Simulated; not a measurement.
**Cu: single-point calculation**

- system: Cu (P6/mmm, 1 atom in the cell)
- method: DFT, PBE, all-electron PAW with datasets made for the crystal, scalar-relativistic, no spin polarisation

It belongs to a series of runs on one base structure; here: volume scaled by 0.6, crystal datasets.

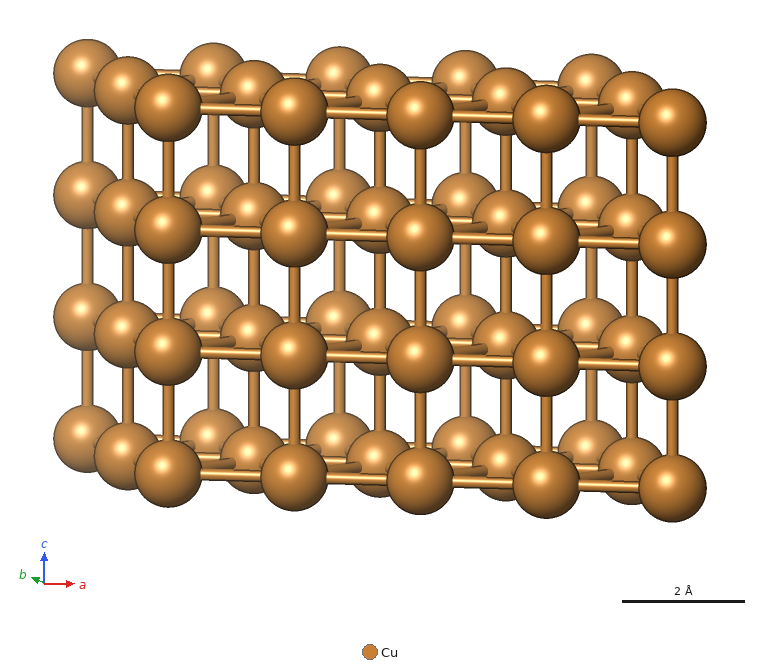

The structure (ball-and-stick view of the cell of the calculation, repeated 4 × 2 × 3, seen slightly off an axis).

### Input
```yaml
crystal:
  lattice:
    - [2.1120062255, 0.0, 0.0]
    - [-1.0560031127, 1.8290510442, 0.0]
    - [0.0, 0.0, 2.0208706238]
  atoms:
    - { symbol: Cu, position: [0.0, 0.0, 0.0] }
kpoints:
  mp_grid: { grid: [17, 17, 16] }
scf:
  occupations: { method: fermi_dirac, width: 0.05 }
hamiltonian:
  xc: pbe
  pseudopotentials: { kind: all_electron, datasets: crystal }
output:
  forces: true
  stress: true
  eigenvalues: true
```

Command:
```bash
dft run input.yaml --threads 1 --pin off --max-ram 2048MiB --backend cpu --events-out ev --progress --plain --runs-dir out
```

### Output
```
hamiltonian.pseudopotentials.datasets: crystal makes datasets for this crystal and solves the spheres of its atoms anew in each pass: cutoff 580.0 eV, the density's 2320.0 eV; recipe c46ce34e9427.33, for an error of 0.50 meV an atom under PBE, 0.5 meV for the cell; an energy difference from a run of another recipe may be off by several times the error for the cell, under r2SCAN by more, where some 0.1 meV an atom stays at smaller errors; Cu in spheres of 1.005 Å, 11 of its electrons in bands, 8 on its site; only band paths and densities of states list, in semicore columns, the levels of the semicore shells that are solved separately: 3s of Cu, 3p of Cu
Engine: dft, aarch64-unknown-linux-gnu
Pseudopotentials: kind: all_electron
Pseudopotential: Cu, paw, valence charge 19, recommended cutoff 580 eV (normal), crystal/all_electron/pbe/scalar/gaussian/Cu, Koelling and Harmon's equation, gaussian nucleus
Functional definition: PBE
  parameter kappa = 0.804
  parameter beta = 0.06672455060314922
  exchange = pbe_x(kappa = kappa, mu = beta*pi^2/3)
  correlation = pbe_c(beta = beta)
Crystal: 1 atoms, lattice volume = 7.807 Å³
Basis set: ecut = 580 eV, 241 PW (Γ), exchange–correlation on 36×36×32 points (8 copies of the dense FFT grid, shifted against one another)
Bands: 10, of which v1, the nominal top of the filled ones, is band 6 counted from 1 (5 counted from 0)
Symmetry: 24 space group operations
Space group: P6/mmm (ITA 191), of the structure as read, at distance tolerance 2.0e-5 Å
k-points: 297 of 4624
Non-local potential: Cu, projectors of the file, l = 0: 1, l = 1: 1, l = 2: 2
PAW form: soft (Blöchl's): semilocal exchange-correlation on the pseudo side does not see the compensation charge
PAW one-centre angular grid: Cu, 590 points (default); XC on its mesh's 1821 points in the sphere
Initial density: superposition of atomic densities (neutral atoms: chi_scale 0, normalization atom)
Initial wavefunctions: pseudopotential atomic-orbital guess
Functional: x = pbe(κ = 0.804, μ = 0.2195149727645171), c = pbe(β = 0.06672455060314922)
iter 1 solved again at ethr=2.64e-2 eV; its pass at ethr=1.00e-1 eV (dr2=2.91e0 eV) is discarded
SCF iter   1: F=—  HF=-45032.696897 eV  |F-HF|=—  |Δ(HF+E_count)|=         —  Δρ=2.54e-1  dr2=2.94e0  ethr=2.64e-2  ⟨swp⟩=2.0  Hψ=17901  notcnv=0
preconditioner: auto → none  [metal: Δε(μ)=0.026 eV  Ē_g=22.009 eV  σ=0.050 eV  W_gap=0.13  n_scr=0 (ndim 8)  ℏωp=44.1 eV  f_vac=0.000  D(μ)=0.35/eV (n_scr^D=0)]
SCF iter   2: F=—  HF=-45032.321825 eV  |F-HF|=—  |Δ(HF+E_count)|=   3.75e-1  Δρ=1.30e-1  dr2=6.56e-1  ethr=2.64e-2  ⟨swp⟩=3.0  Hψ=7565  notcnv=0  defer=1
iter 3 solved again at ethr=4.39e-4 eV; its pass at ethr=5.96e-3 eV (dr2=4.83e-2 eV) is discarded
SCF iter   3: F=—  HF=-45031.947546 eV  |F-HF|=—  |Δ(HF+E_count)|=   3.74e-1  Δρ=3.15e-2  dr2=4.84e-2  ethr=4.39e-4  ⟨swp⟩=2.0  Hψ=14829  notcnv=0  defer=5
SCF iter   4: F=—  HF=-45031.926539 eV  |F-HF|=—  |Δ(HF+E_count)|=   2.10e-2  Δρ=2.39e-3  dr2=1.98e-4  ethr=4.39e-4  ⟨swp⟩=2.1  Hψ=5957  notcnv=0  defer=5
SCF iter   5: F=—  HF=-45031.926389 eV  |F-HF|=—  |Δ(HF+E_count)|=   1.50e-4  Δρ=1.01e-3  dr2=3.89e-5  ethr=1.80e-6  ⟨swp⟩=2.9  Hψ=5174  notcnv=0  defer=3
SCF iter   6: F=—  HF=-45031.926383 eV  |F-HF|=—  |Δ(HF+E_count)|=   6.52e-6  Δρ=2.70e-4  dr2=2.65e-6  ethr=3.54e-7  ⟨swp⟩=2.0  Hψ=6729  notcnv=0  defer=4
SCF iter   7: F=-45031.926383 eV  HF=-45031.926383 eV  |F-HF|=9.24e-10  |Δ(HF+E_count)|=   2.17e-7  Δρ=1.88e-5  dr2=7.89e-9  ethr=2.41e-8  ⟨swp⟩=2.0  Hψ=4635  notcnv=0  defer=1
SCF 1 converged in 7 iterations: F = -45031.926383 eV  dr2 = 7.89e-9
  Residual-converged pass: ⟨swp⟩=4.0  Hψ=7563  notcnv=0  max |occ|·‖R‖ = 3.7e-6 eV (tolerance 3.7e-6 eV)  dr2=9.07e-9  dr2_onsite=1.50e-8  max |Δocc| = 3.1e-9
  greatest PAW one-centre occupation: 0.896 electrons in one spin orbital (limit 2), on the Cu atom at site 0 (counted from 0), in its partial waves of l = 2
```

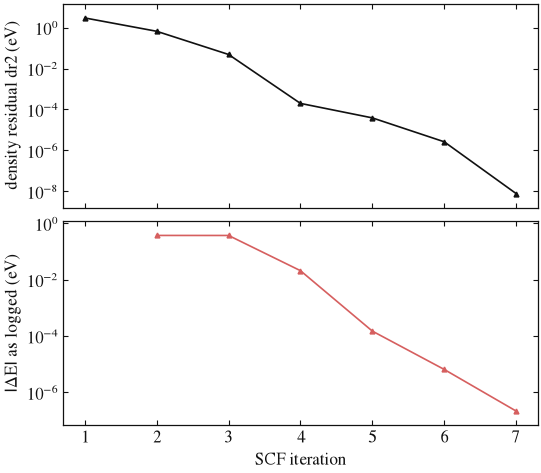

Convergence of the self-consistent field: density residual dr2 and size of the energy change against the SCF iteration. The residual falls at every step.

```
SCF converged after 7 iterations
Free energy (F): -45031.926383 eV
Harris-Foulkes:  -45031.926383 eV  (|F-HF|=9.24e-10)
Internal energy: -45031.925145 eV  (E = F + TS)
E sigma→0 (E₀):  -45031.925764 eV
Entropy (-TS):   -0.001238 eV (-1.238 meV/atom)
Past the cutoff: the bands carry plane waves up to 1.75 times it, of which those up to 1.5 times it add -0.000110 eV an atom, each by itself; the spheres take 0.000113 eV an atom off the energy for waves past 1.75 times it
By the cutoff:   a pressure is off by up to 0.009 GPa (1.2 times the spheres' own share and the shells' term, over an atom's volume, and 0.004 GPa: a bound that held against runs at twice the plane waves)
Past the cutoffs: a stress includes 0.0066 GPa for waves and charges beyond them, in addition to the slope of what the spheres take
In the spheres:  the bands' charges fall short by 1.8e-9 e at most (sound up to 1e-3), those of shells solved beside the bands by 9.5e-8 e (sound up to 5e-4)
Fermi energy:    27.680988 eV
--- Per-component energies (eV) ---
  E_band       = 252.137145
  E_kinetic    = 232.625254
  E_local      = -2569.376560  (includes V_loc(G=0)·N_el)
  E_nonlocal   = 195.242676
  E_hartree    = 1320.356376
  E_xc         = -89.293883
  E_vxc        = -96.378237  (∫ρ·V_xc dr)
  E_paw        = -46399.401790  (= ΣΔE_a)
  E_vpaw       = -6175.619757  (= ΣTr[D̂ρ^β])
  E_ewald      = -3747.013268
  E_smearing   = -0.001238  (= −TS)
  E_closure    = 6024.936050  (closes the sum)
  Σ components = -45031.926383   (vs F -45031.926383, Δ=0.00e0)
  The terms above E_closure are by the made datasets' own strengths, without shells solved beside the bands.
--- Forces (eV/Å), atoms counted from 1 ---
  atom   1  Cu    -0.00000000     0.00000000     0.00000000
  max |Σ_I F_I| component: 3.29e-32 eV/Å
--- Stress (GPa, compression-positive) ---
      212.874369      -0.000000      -0.000000
       -0.000000     212.874369      -0.000000
       -0.000000      -0.000000     213.028020
  P = ⅓ Tr σ = 212.9256 GPa (2129.256 kbar)
  It holds what live shells' own plane waves past their cutoff add
--- Band table (eV; the first three rows and the last of 297) ---
  k-point 0: bands = ["14.6552", "20.2967", "22.8488", "22.8488", "25.7864", "25.7864", "50.7105"]
  k-point 1: bands = ["14.8098", "20.3803", "22.8654", "22.8654", "25.7205", "25.7205", "48.8936"]
  k-point 2: bands = ["15.2632", "20.6241", "22.9128", "22.9128", "25.5354", "25.5354", "45.7024"]
  k-point 296: bands = ["20.5651", "21.2190", "22.8469", "23.5550", "26.5145", "38.5029", "39.6725"]
```

### Results in brief

| quantity | value |
| --- | --- |
| outcome | converged |
| space group (tolerance 0.01 Å) | P6/mmm (191) |
| electrons in bands (core shells apart) | 11 |
| free energy | −45031.9264 eV |
| Fermi energy | 27.681 eV |
| pressure | 212.93 GPa |
| largest force (length of the vector) | under 0.001 eV/Å |
| hardware | 1 thread of Arm Neoverse V1, 24 GiB of memory available, shared host |
| wall time | 13 s |
| peak memory | 0.51 GiB |

### Notes

The cell is under a pressure of 213 GPa at this level, so it is not at its equilibrium volume.
